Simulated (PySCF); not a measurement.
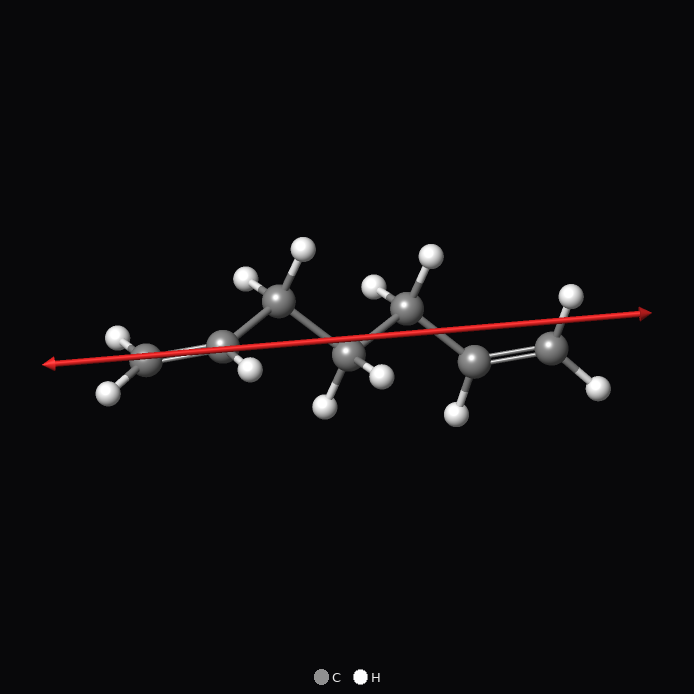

The double arrow shows the direction of the transition dipole to excited singlet state 1 (its length means nothing). The computed structure is the end point of a GFN2-xTB optimisation. No frequency run is at hand to confirm it as a minimum. Level of theory: TDDFT PBE0/def2-SVPD, vertical, gas phase, core orbitals frozen in the response (PySCF 2.14.0).

Where does the transition lie, and how strong is it?

6.96 eV (178 nm), oscillator strength 0.40, mainly HOMO → LUMO (weight 0.93); transition dipole 3.91 D.

Run time: the TDDFT PBE0/def2-SVPD run behind this (19 atoms in its input) took 39 s of wall time on one thread of Arm Neoverse V1, with a peak memory of 0.89 GiB. The host was shared, so the time is rough.
